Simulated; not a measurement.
# States layer by layer in Sr/Mg(0001)

The density of states of Sr/Mg(0001), projected onto the atoms of each layer (RPBE, 6 × 6 k-points in the plane). Symbols along the top name the layers, the dashed line is the Fermi level. The brightest or darkest 1 % of values share one colour.

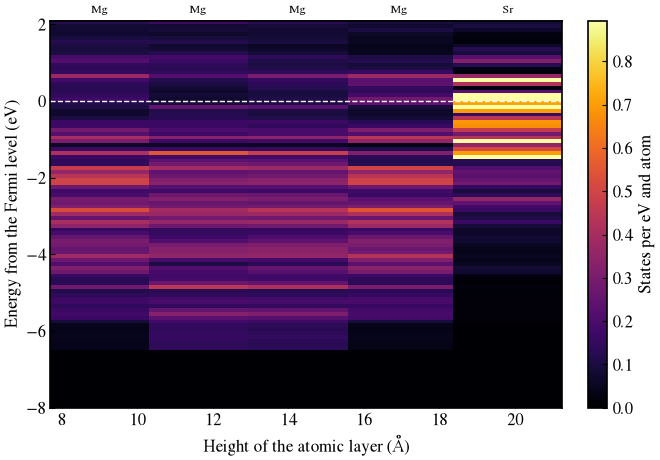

Within 1 eV of the Fermi level the Sr layer at 19.8 Å (one atom a cell, where full layers have four) has the most states, 0.52 per eV and atom, and the Mg layer at 11.6 Å the fewest, 0.15. There is one Sr atom to 35.7 Å² of surface. Sr sits on the upper face alone, in hcp hollows; whether it would rather sit elsewhere isn't told here. The lower face is bare. Only some of the empty bands were computed, so the map stops below the last of them and may lack states near its top.

Run time: 100 s on 4 threads of Arm Neoverse V2, shared host (relaxation of atoms and DOS, RPBE, SrMg16, 17 atoms, k-mesh 6×6×1, cutoff 420 eV).
